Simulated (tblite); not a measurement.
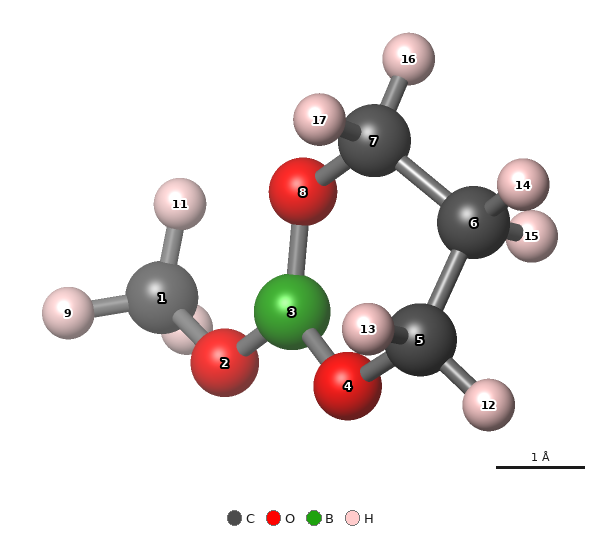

**Figure 1.** The structure as given in the input (ball-and-stick view, seen at a tilt; atoms are numbered from 1 in the order of the input). Bond lengths as drawn: B–O 1.35 to 1.38 Å, C–C 1.53 Å, C–H 1.09 to 1.10 Å and C–O 1.41 Å.

**Run report: C4H9BO3, frequency calculation**

System: C4H9BO3, SMILES COB1OCCCO1.
Method: GFN2-xTB harmonic vibrations, gas phase (tblite 0.8.0).

It belongs to a series of runs on one base structure; here: constitutional isomer.

**The input**
```
{"job": {"kind": "ir", "xc": "GFN2-xTB", "basis": "xTB"}, "charge": 0, "multiplicity": 1}
C      3.028081     0.037151     0.074613
O      1.957461    -0.882877     0.114416
B      0.662932    -0.492914     0.139681
O     -0.263540    -1.495987     0.172562
C     -1.638733    -1.172682     0.209959
C     -1.883068     0.178127     0.880505
C     -1.023332     1.226365     0.177663
O      0.335741     0.844918     0.143553
H      3.571177    -0.101776    -0.863092
H      3.695370    -0.179159     0.911473
H      2.672512     1.065694     0.142005
H     -2.137047    -1.979016     0.757805
H     -2.024670    -1.156478    -0.818601
H     -2.936296     0.449942     0.824111
H     -1.581620     0.113654     1.927662
H     -1.069178     2.188496     0.699315
H     -1.372788     1.368572    -0.854079
```

The first line tells a small driver script what to run in tblite; the rest is the geometry in Å.

Command:
```bash
OMP_NUM_THREADS=1 python <driver script> task.json out
```

**The program's output**
```
mode    cm-1     km/mol
  1     -36.4      0.11
  2     104.8      6.97
  3     143.6      1.32
  4     168.2      1.38
  5     184.3      4.09
  6     297.8      2.42
  7     387.7      3.53
  8     448.1      4.58
  9     479.3      5.90
 10     556.8     97.60
 11     603.6      8.20
 12     748.6      5.56
 13     901.6      0.59
 14     909.8      6.59
 15     941.8      3.52
 16     975.2     13.82
 17    1041.3     36.54
 18    1096.1     69.69
 19    1122.7      7.86
 20    1133.8      2.07
 21    1136.6      4.41
 22    1142.4    218.22
 23    1167.5     99.88
 24    1190.1     16.75
 25    1219.2    178.93
 26    1244.1     18.77
 27    1287.9    746.78
 28    1318.8     17.93
 29    1334.5      4.60
 30    1336.4     79.67
 31    1403.5     44.68
 32    1455.6      1.61
 33    1469.6      3.87
 34    1472.9      6.63
 35    1473.7      1.47
 36    1483.2      1.06
 37    2878.3      9.61
 38    2884.1     90.26
 39    2928.7     46.19
 40    2933.5     37.67
 41    2953.3     32.32
 42    2966.0     33.18
 43    2985.4     23.21
 44    2991.8     36.39
 45    3007.2     34.77
```

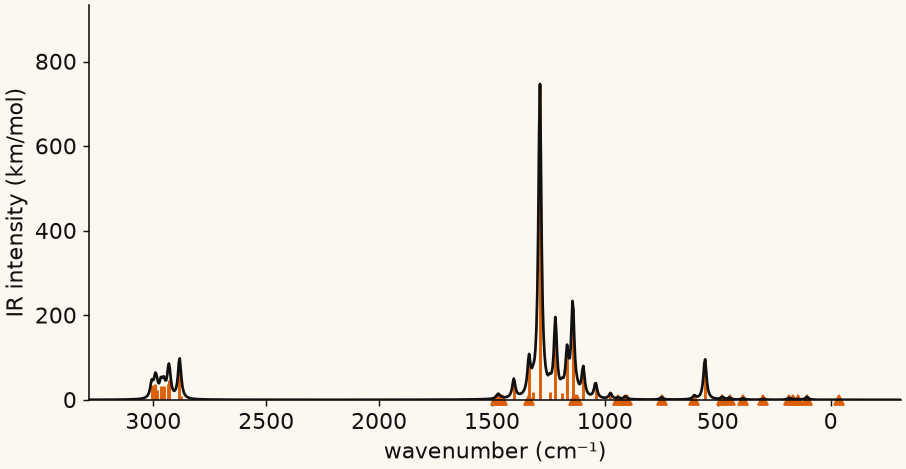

**Figure 2.** Harmonic infrared spectrum, unscaled: sticks (degenerate modes added up, dark ones marked on the axis) with a Lorentzian envelope of 16 cm⁻¹ full width, scaled to the tallest stick; imaginary modes are drawn at negative wavenumbers. 45 modes from 36i to 3007 cm⁻¹, 1 imaginary beyond 8i (36i cm⁻¹): not a clean minimum; so soft a mode can be a shallow saddle, an incomplete relaxation or noise of the force constants. The strongest line is at 1288 cm⁻¹ (747 km/mol).

**Results in brief**

- outcome: converged
- total energy: −726.7763 eV
- zero-point energy: 85.6450 kcal/mol
- hardware: 1 CPU thread, shared host
- peak memory: 0.18 GiB

The GFN2-xTB harmonic vibrations run behind this (17 atoms in its input) needed 0.39 s (wall time) on one thread of Arm Neoverse V2. The machine was shared, so the time is rough.
